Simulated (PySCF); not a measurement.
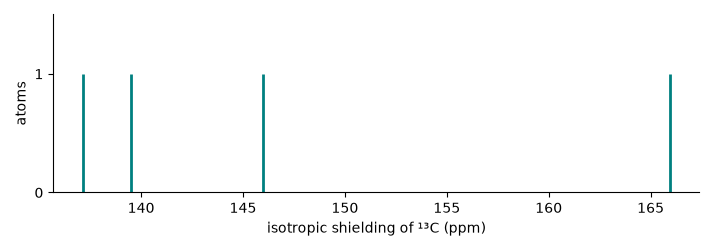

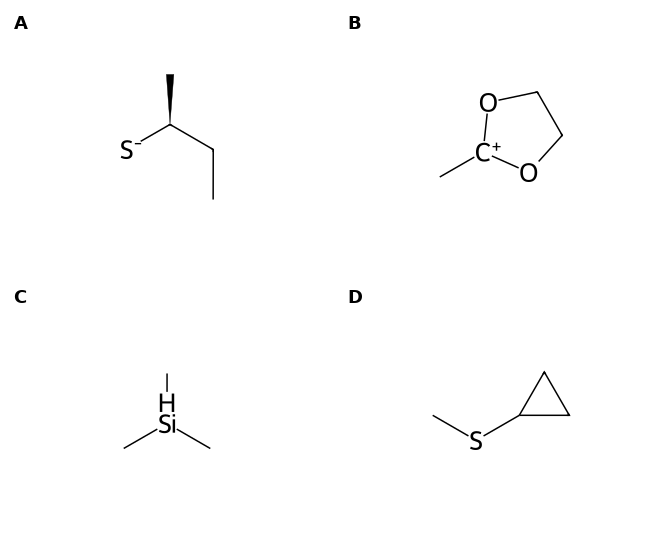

The sticks are computed shieldings of one of the molecules, for one fixed geometry (PBE0-D3(BJ)/def2-SVP) with near-equal lines merged to their mean. Low shielding means a high chemical shift. Method: GIAO ωB97X-D/pcSseg-2 NMR shielding, non-relativistic, gas phase (PySCF 2.14.0).

> Match the spectrum to a structure.

A, `CC[C@H](C)[S-]`. Its 4 C atoms give lines at 137.1, 139.5, 146.0, 166.0 ppm.

Timing: 4 timed runs behind this (wB97X-D/pcSseg-2 NMR shielding; inputs of 13 to 14 atoms) needed 33 to 67 s of wall time each, on one thread of Arm Neoverse V1 or Arm Neoverse V2. The hosts were shared, so the times are rough.
